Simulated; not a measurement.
**CH7BOSi: atomisation energy from a Python script**

How much energy holds CH7BOSi together? Aim: an atomisation energy, for CH7BOSi, run from a script.

Computed with an electronic-structure code, driven from Python. Level of theory: CAM-B3LYP/pcseg-2.

## Step 1: Starting point

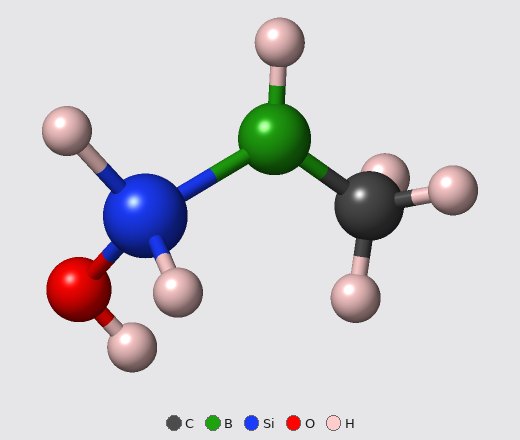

The starting structure, viewed from a chosen angle; carbon dark grey, boron green, silicon blue, oxygen red, hydrogen pink.

No structure file is read: the coordinates are typed or built in the script.

## Step 2: Script

tae_ch7bosi.py reads:

```python
"""Energy to split CH7BOSi into its atoms."""

from collections import Counter

import dft as az

config = {
    "basis_set": "pcseg-2",
    "xc": "cam_b3lyp",
}


def single_point(molecule, charge=0, unpaired=0):
    calc = molecule.calculation().basis(gaussian=config["basis_set"]).functional(config["xc"])
    if charge:
        calc = calc.charge(charge)
    if unpaired:
        calc = calc.spin("collinear", total=unpaired)
    report = calc.run().report
    if report["published_state_doubts"]:
        print("  doubts:", report["published_state_doubts"])
    return report["free_energy_ev"]

geometry_ang = [
    ("C", [-1.0959, 1.1085, -0.1752]),
    ("B", [-0.3931, 0.1934, 0.8293]),
    ("Si", [1.1106, -0.8504, 0.2445]),
    ("O", [0.7494, -1.9035, -1.0096]),
    ("H", [-0.6642, 1.1027, -1.2052]),
    ("H", [-1.105, 2.2113, 0.19]),
    ("H", [-2.1764, 0.8365, -0.2701]),
    ("H", [-0.7233, 0.136, 1.9417]),
    ("H", [1.6507, -1.62, 1.4372]),
    ("H", [2.2034, 0.0517, -0.1975]),
    ("H", [0.5092, -1.3232, -1.7644]),
]
molecule = az.Crystal.molecule()
for symbol, xyz in geometry_ang:
    molecule = molecule.atom(symbol, xyz)

# Hund ground states
unpaired = {"C": 2, "B": 1, "Si": 2, "O": 2, "H": 1}
counts = Counter(site.symbol for site in molecule.cartesian_sites)
atom_energy = {s: single_point(az.Crystal.molecule().atom(s, (0, 0, 0)), 0, unpaired[s]) for s in counts}
whole = single_point(molecule, 0, 0)
for s, e in atom_energy.items():
    print(f"{s:2s} x{counts[s]}  {e:14.5f} eV")
print(f"CH7BOSi: {whole:.5f} eV")
split = sum(counts[s] * e for s, e in atom_energy.items()) - whole
print(f"atomisation energy (no zero-point term): {96.485332 * split:.1f} kJ/mol, {split / sum(counts.values()):.3f} eV an atom")
```

## Step 3: The run

Command:

```console
> python tae_ch7bosi.py
```

The log of the run:

```text
C  x1     -1029.59018 eV
B  x1      -670.50628 eV
Si x1     -7874.55131 eV
O  x1     -2042.82636 eV
H  x7       -13.57911 eV
CH7BOSi: -11752.59694 eV
atomisation energy (no zero-point term): 3866.1 kJ/mol, 3.643 eV an atom
```

It took 6.8 s on 1 thread of Arm Neoverse V2, shared host; peak memory 0.47 GiB.

Lines on the test bed's own set-up are left out of the output.

## Step 4: The engine's runs

From the records of these 6 runs:

```
run   system  unpaired or total moment  energy (eV)  <S²>  SCF cycles  CPU time (s)
  1        C                         2   -1029.5902  2.00          12          0.17
  2        B                         1    -670.5063  0.75          13          0.19
  3       Si                         2   -7874.5513  2.00          11           0.3
  4        O                         2   -2042.8264  2.00          12          0.18
  5        H                         1     -13.5791  0.75          10          0.08
  6  CH7BOSi                   not set  -11752.5969  0.00          15           5.5
```

Totals carry meaning only in balanced differences at one level of theory.

## Step 5: What came out

| quantity | value |
| --- | --- |
| atomisation energy, no zero point | 3866.1 kJ/mol |
| runs compared | 6 |

Zero-point motion and spin-orbit terms of the atoms are left out, and both would lower it. 3866.1 kJ/mol from the electronic energies, without the zero-point term. The geometry is a force-field or estimated start, not a minimum of this method, and the basis set is short of its limit. All parts are taken at fixed geometry, without zero-point energy.
